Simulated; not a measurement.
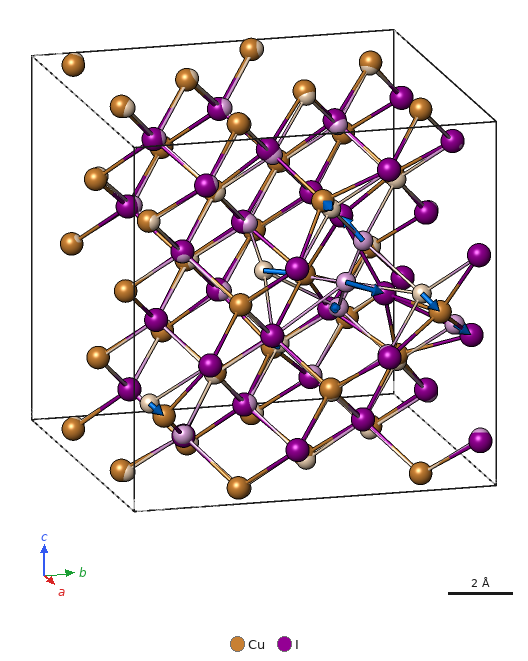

A relaxation of a defect cell of composition Cu$_{32}$I$_{33}$ (cell charge +1). The starting structure is drawn faded, the final one solid; blue arrows show the displacements, at their true length.

Style: ball-and-stick. Shown: the cell of the calculation (origin shifted), slightly off an axis.

The calculation used DFT, PBEsol, PAW, plane waves. Settings: plane-wave cutoff 420 eV; k-point mesh 1 × 1 × 1; mesh shifted by (0.25, 0.25, 0.25); collinear spin; atoms relaxed in a fixed cell; force threshold 0.03 eV/Å; at most 80 steps.

Q: What happened in the run?

A: The atom that moves furthest is a Cu atom (1.39 Å along [1 1 0]). By element the largest moves are Cu 1.39 Å, I 1.30 Å. The cell stays as it was. Among the contacts that change: Cu–I 2.561 → 4.403 Å, I–I 1.579 → 3.007 Å, Cu–I 3.872 → 2.687 Å, Cu–I 3.704 → 2.653 Å. New bonds form: Cu–I (3.70 → 2.65 Å), Cu–I (3.87 → 2.69 Å). Bonds break: Cu–I (2.56 → 4.40 Å). Bond angles that change, for instance: Cu–I–I 114.0° → 56.3°, I–Cu–I 112.5° → 153.4°, Cu–I–I 66.3° → 105.1°. Over 21 geometry steps the energy falls by 52.065 eV per cell of the calculation. The largest force component goes from 120 to 0.015 eV/Å. The program noted that the starting moments weren't kept.

Limits of the set-up: the cell is charged, on a uniform background, and energies carry no finite-size correction.

Run time: the PBEsol relaxation behind this (65 atoms in its input) took 76 s of wall time on one NVIDIA H100 GPU, with 11 threads of AMD EPYC 7R13. The command was `dft run in.yaml --threads 11 --pin off --max-ram 161500MiB --runs-dir r --events-out ev --progress --plain --backend cuda --devices 0, --max-vram 75GiB`. The host was shared, so the time is rough. The program was a development build.
